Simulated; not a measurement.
# AgSb3: one candidate of a structure search, part 2 of 2

The task: take a trial cell of AgSb3 to zero force and stress.

DFT PBE, scalar-relativistic, plane waves, PAW. Earlier steps stand in the parts before.

## Step 4: Full relaxation

The end of the coarse run is made exact in the group found at a tolerance of 0.06 Å and reduced to its primitive cell.

File input.yaml:

```yaml
crystal:
  lattice:
    - [5.2711416826, 0.0, 0.0]
    - [0.0, 5.5340167039, 0.0]
    - [0.0, 0.0, 6.0947837178]
  atoms:
    - { symbol: Ag, position: [0.0, 0.5, 0.0] }
    - { symbol: Sb, position: [0.5, 0.5, 0.5] }
    - { symbol: Sb, position: [0.5, 0.5, 0.0] }
    - { symbol: Sb, position: [0.5, 0.0, 0.5] }
basis:
  ecutwfc: 420
kpoints:
  mp_grid: { grid: [10, 8, 8] }
hamiltonian:
  xc: pbe
scf:
  occupations: { method: gaussian, width: 0.1 }
output:
  forces: true
  stress: true
  eigenvalues: true
  write_density: true
  write_potential: true
  elf: true
  volumetric_format: npy
relax:
  adjacent_minimum: "off"
  f_tol: 0.01
  max_steps: 80
  cell: { stress_tol: 0.05 }
```

On the command line:

```console
> dft run input.yaml --threads 1 --pin off --max-ram 2560MiB --backend cpu --events-out ev --progress --plain --runs-dir out
```

Log (excerpt; [...] marks lines left out):

```text
Warning: RAYON_NUM_THREADS=1 ignored (pool sized by the plan → 1); use --threads N
[...]
Pseudopotentials: kind: paw
Pseudopotential: Ag, paw, valence charge 19, recommended cutoff 420 eV (normal), Ag.paw
Pseudopotential: Sb, paw, valence charge 15, recommended cutoff 420 eV (normal), Sb.paw
Functional definition: PBE
[...]
Crystal: 4 atoms, lattice volume = 177.788 Å³
Basis set: ecut = 420 eV, 3495 PW (Γ), exchange–correlation on 72×80×90 points (8 copies of the dense FFT grid, shifted against one another)
Bands: 39, of which v1, the nominal top of the filled ones, is band 32 counted from 1 (31 counted from 0)
Symmetry: 8 space group operations
Space group: Pmmm (ITA 47), of the structure as read, at distance tolerance 5.6e-5 Å
k-points: 150 of 640
[...]
SCF iter   1: F=—  HF=-27041.037898 eV  |F-HF|=—  |Δ(HF+E_count)|=         —  Δρ=3.12e-3  dr2=3.05e-2  ethr=1.77e-3  ⟨swp⟩=8.5  Hψ=25825  notcnv=0  defer=9
[...]
  atom   3  Sb     0.00000000     0.00000000     0.00000000
  atom   4  Sb    -0.00000000     0.00000000     0.00000000
[...]
--- Stress (GPa, compression-positive) ---
        0.000033       0.000000       0.000000
        0.000000      -0.001316       0.000000
        0.000000       0.000000       0.003385
  P = ⅓ Tr σ = 0.0007 GPa (0.007 kbar)
--- Band table (eV; the first three rows and the last of 150) ---
[...]
--- Relaxed structure (4 steps of the walk, 4 accepted, 1 SCFs on fresh bases) ---
  F+E_penalty+E_count = -27041.07699989 eV   max|allowed force component| = 1.913e-29 eV/Å   (the final SCF, on the basis selected at the relaxed cell)
  cell:  # Å, volume = 178.8252 Å³
    - [5.2744982710312955, 0.0, 0.0]
    - [0.0, 5.673421693241508, 0.0]
    - [0.0, 0.0, 5.975887686689704]
  atoms:
    - { symbol: Ag, position: [8.362711687554705e-39, 0.49999999999999994, 0.0] }
    - { symbol: Sb, position: [0.5, 0.49999999999999994, 0.49999999999999994] }
    - { symbol: Sb, position: [0.5, 0.49999999999999994, 0.0] }
    - { symbol: Sb, position: [0.5, 0.0, 0.49999999999999994] }
```

Wall time 5.7 min (1 thread of Intel Xeon at 2.70GHz, shared host); peak memory 0.96 GiB.

Step by step:

| step | energy from step 1 (eV/cell) | largest force component (eV/Å) | pressure (GPa) | volume (Å³) |
| --- | --- | --- | --- | --- |
| 1 | 0.0000 | 0.0000 | 0.48 | 177.79 |
| 2 | -0.0415 | 0.0000 | -0.13 | 179.47 |
| 3 | -0.0435 | 0.0000 | -0.02 | 178.95 |
| 4 | -0.0435 | 0.0000 | 0.00 | 178.83 |
| 5 | -0.0436 | 0.0000 | 0.00 | 178.83 |

Step 1 is the start. Step 5 repeats the geometry before it on a plane-wave basis chosen anew for that cell, so its energy need not be comparable with the rows above.

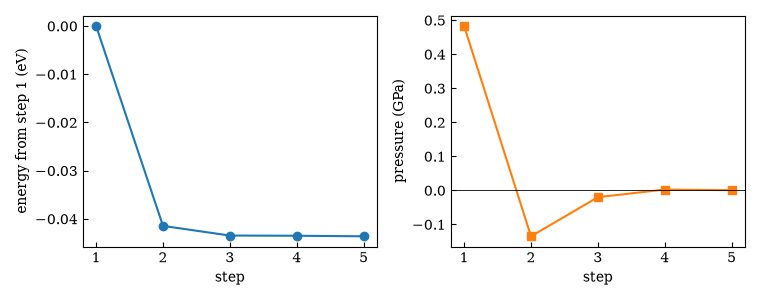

Energy and pressure along the relaxation.

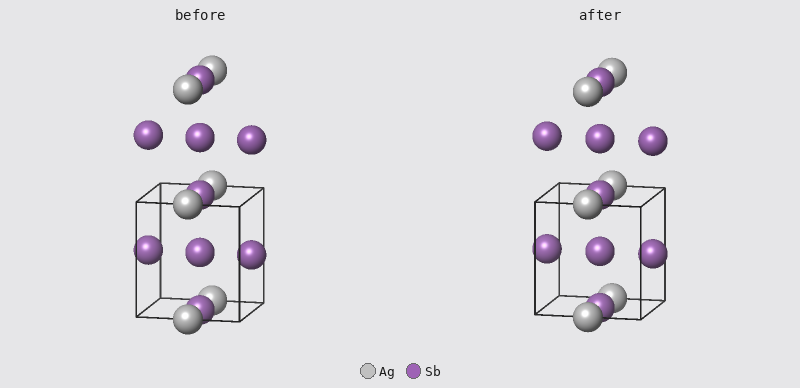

Before and after, at one scale.

|  | before | after | change |
| --- | --- | --- | --- |
| a (Å) | 5.271 | 5.274 | +0.1 % |
| b (Å) | 5.534 | 5.673 | +2.5 % |
| c (Å) | 6.095 | 5.976 | -2.0 % |
| volume (Å³/atom) | 44.45 | 44.71 | +0.6 % |
| shortest distance (Å) | 2.636 | 2.637 | +0.1 % |
| space group (0.01 Å) | Pmmm | Pmmm | same |

The run keeps the 8 symmetry operations of the start, so it could not have lowered the symmetry.

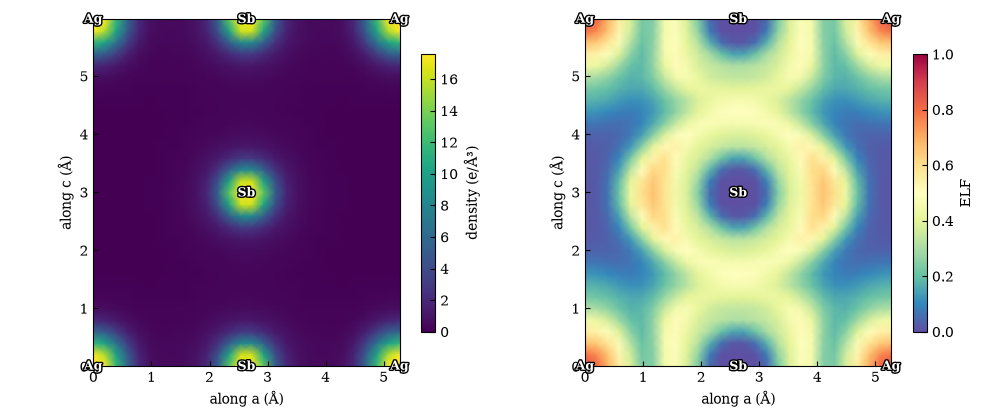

Density (left) and ELF (right) in a lattice plane of the grid's cell (edges 5.27 and 5.98 Å, at 0.500 of the third edge), which holds Ag and Sb. Only atoms in the plane are labelled; the density scale stops at 17.58 e/Å³. Both are smooth fields of the valence electrons: close to the nuclei they are not physical.

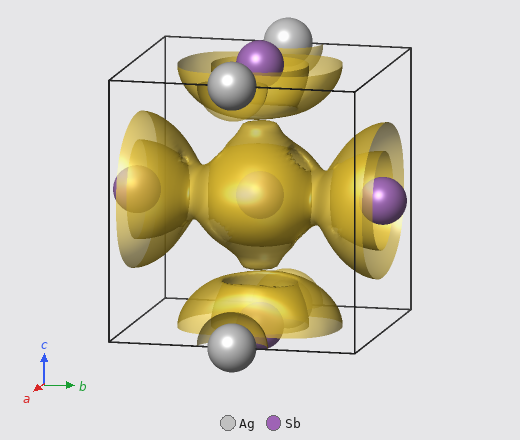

Surface of ELF = 0.44, drawn in one cell.

The highest ELF values outside the cores: 0.73 beside Sb, off the lines to its neighbours, 1.5 Å from Sb; 0.50 on the Sb–Sb line, 1.4 Å from Sb.

## Step 5: Results

The summary covers parts 1 to 2. Changes of volume or cell count from the first structure of part 1.

| quantity | value |
| --- | --- |
| symmetry at the end (tolerance 0.05 Å) | space group Pmmm (No. 47) |
| conventional cell | a = 5.274 Å, b = 5.673 Å, c = 5.976 Å, α = 90.00°, β = 90.00°, γ = 90.00° |
| volume | 44.71 Å³/atom |
| energy over the elements | +0.74 eV/atom |
| gap on the mesh | none (metal) |

**Reading.** The space group Pmmm (No. 47) is kept, and the volume per atom grows by 35.9 % from the first guess. The formation energy is positive, so the separate elements lie lower. No finished test with a distortion of lower symmetry is shown, so the end may be a saddle point. The runs treat Sb without spin-orbit coupling.
